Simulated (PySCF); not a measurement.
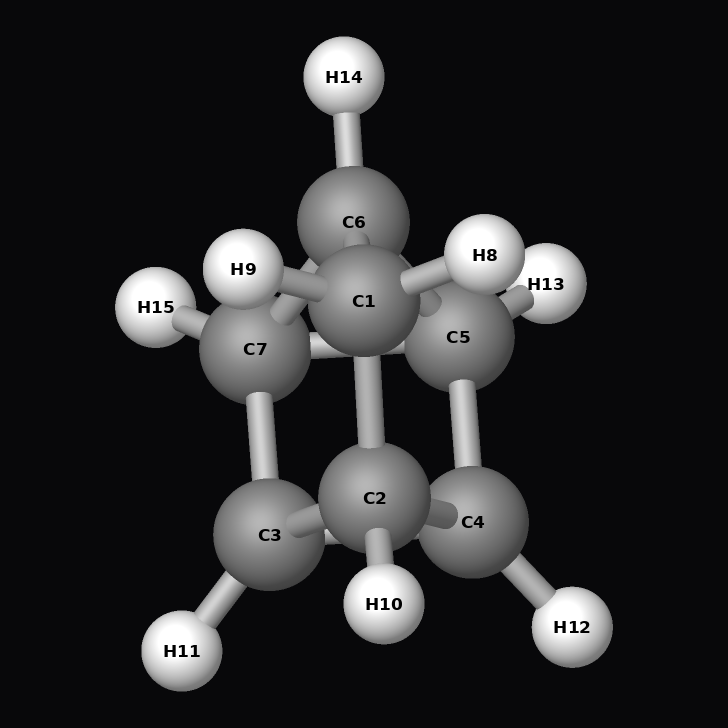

Every bond is drawn as one stick. Computed geometry: PBE0-D3(BJ)/def2-SVP optimisation. No frequency run is at hand to confirm it as a minimum. Computed with PBE0/pcSseg-1 (PySCF 2.14.0).

List the Mayer bond orders of C1–C2, C1–H8, C3–C7, C3–C4, C2–C3, C2–H10, C3–H11 (one bond of each equivalent set).

```json
{"bond": "C1–C2", "Mayer order": "0.96", "length (Å)": "1.509"}
{"bond": "C1–H8", "Mayer order": "0.95", "length (Å)": "1.102"}
{"bond": "C3–C7", "Mayer order": "0.94", "length (Å)": "1.541"}
{"bond": "C3–C4", "Mayer order": "0.90", "length (Å)": "1.507"}
{"bond": "C2–C3", "Mayer order": "0.93", "length (Å)": "1.509"}
{"bond": "C2–H10", "Mayer order": "0.96", "length (Å)": "1.092"}
{"bond": "C3–H11", "Mayer order": "1.00", "length (Å)": "1.090"}
```

The PBE0/pcSseg-1 NMR shielding run behind this (15 atoms in its input) took 13 s on one thread (processor not recorded).
